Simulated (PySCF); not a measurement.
# C5H13NSi: what the fields show

Input file:

```
{"job": {"kind": "nmr", "xc": "PBE0", "basis": "pcSseg-1"}, "charge": 0, "multiplicity": 1}
C     -2.752541     0.316024    -0.052251
C     -1.578129    -0.653126    -0.125109
C     -0.352070    -0.131524     0.611217
C      0.841597    -1.111853     0.620748
Si     2.036799     0.307177     0.204086
N      2.912696     0.063751    -1.263164
C      0.322586     1.094275    -0.043576
H     -2.479446     1.278720    -0.478215
H     -3.052376     0.473020     0.982218
H     -3.606903    -0.073489    -0.602104
H     -1.874108    -1.612090     0.309792
H     -1.315954    -0.829904    -1.171487
H     -0.632798     0.111941     1.639385
H      0.748756    -1.852479    -0.170837
H      0.960673    -1.646395     1.559449
H      2.800622     0.832519     1.346638
H      3.270303     0.878589    -1.736251
H      3.612055    -0.661870    -1.274548
H      0.034456     1.191556    -1.088382
H      0.098634     2.035836     0.451180
```

Launched as:

```sh
OMP_NUM_THREADS=1 python probes_run.py task.json out
```

Geometry: GFN2-xTB.

Theory: PBE0/pcSseg-1, SCF density, gas phase, non-relativistic in PySCF 2.14.0.

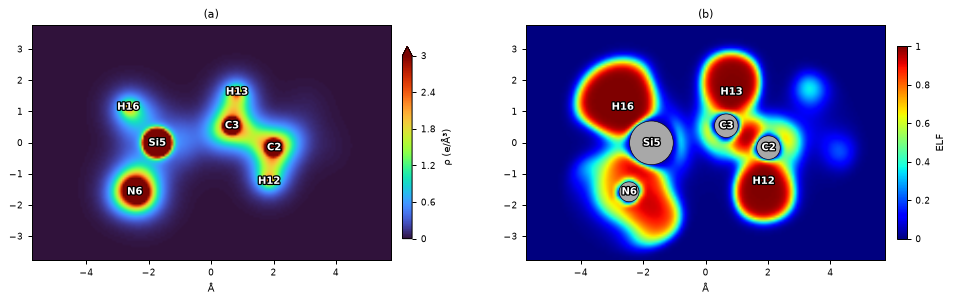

Figure 1. (a) electron density; (b) ELF on the plane of atoms C2, C3 and H13. Grey discs cover the atomic cores in the ELF map.

Q: Interpret the plot.

A:
- The plane passes through C, Si, N and H nuclei.
- C–C (1.52 Å): ρ is about 1.7 e/Å³ halfway; the ELF peaks at about 0.95 between the atoms, as expected for a shared electron pair.
- Si–N (1.73 Å): ρ at the midpoint is about 1.1 e/Å³; the ELF peaks at about 0.90 between the atoms (a shared but strongly polarised pair).
- C–H (1.09 Å): the density is about 2 e/Å³ at the midpoint; the ELF climbs to about 1 towards the hydrogen, as it does in any bond to H; an ordinary covalent bond to hydrogen.
- Si–H (1.47 Å): ρ is about 0.8 e/Å³ halfway; the ELF climbs to about 1 towards the hydrogen.
- The ELF also peaks beside N6, away from the bonds: lone-pair regions.

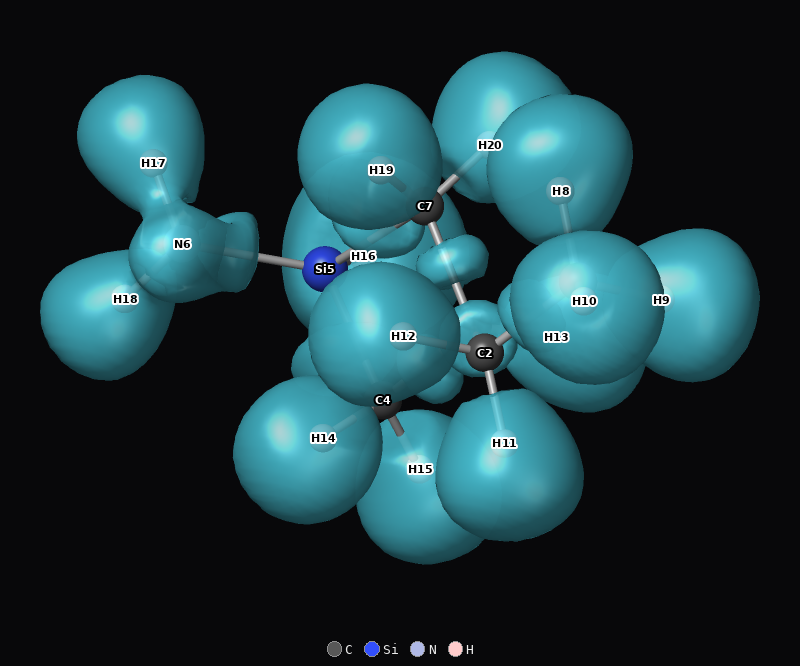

Figure 2. Isosurface of the ELF at 0.8 (cyan), seen at an oblique angle. Core shells and regions of very low density are left out.

Q: Identify the bonds, lone pairs and shells in this picture.

A: The ELF exceeds this value in four regions between bonded C–C atoms (shared pairs), two regions between bonded C–Si atoms (shared pairs), eleven regions around hydrogen nuclei and one joined region spread over several atoms (H, N), in which their bonds and any lone pairs are merged.

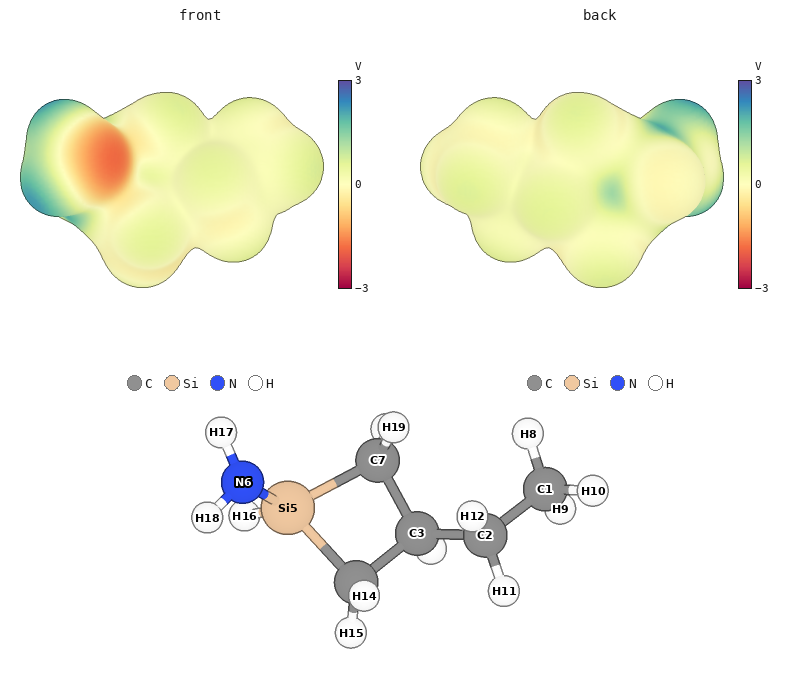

Figure 3. The molecular electrostatic potential painted on the density surface at 0.004 e/bohr³, seen from the front and from behind; the colour scale runs from red (negative) to blue (positive). The bare structure is drawn below in the same view.

Q: Where is the surface potential most negative and most positive?

A: The most negative region (about −1.8 V) lies over N6, the most positive (about +2.1 V) over H17 and H18. N6 is a likely acceptor of a hydrogen bond.

Q: How polar is the molecule by this calculation?

A: Its dipole moment is 1.33 D.

The PBE0/pcSseg-1 NMR shielding run behind this (20 atoms in its input) took 43 s of wall time on one thread of Arm Neoverse V1, with a peak memory of 0.85 GiB. The host was shared, so the time is rough.
